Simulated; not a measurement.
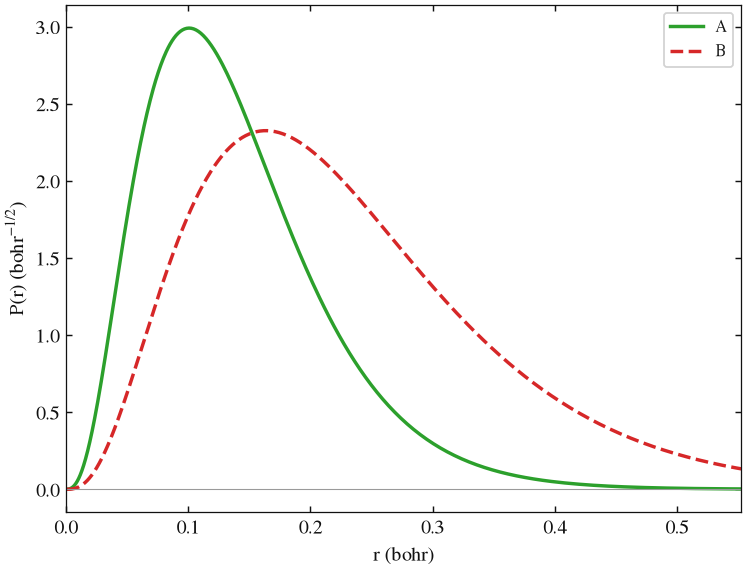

Two nuclei with the same 28 electrons, [Ar] 3d10, were computed: Er⁴⁰⁺; Fm⁷²⁺. Computed with the in-house radial solver: scalar-relativistic Kohn-Sham, r2SCAN, spin-unpolarised, spherical densities, finite nucleus.

The plot shows P(r) = r R(r) of the 3d orbital in both runs (large components where relativistic).

> Assign A and B.

A is Fm⁷²⁺ (⟨r⟩ = 0.120 bohr, eigenvalue −9240 eV); B is Er⁴⁰⁺ (⟨r⟩ = 0.197 bohr, eigenvalue −3126 eV). The larger nuclear charge pulls the orbital in.

Cost: two timed runs behind this took 0.08 s of wall time each, on one thread (processor not recorded).
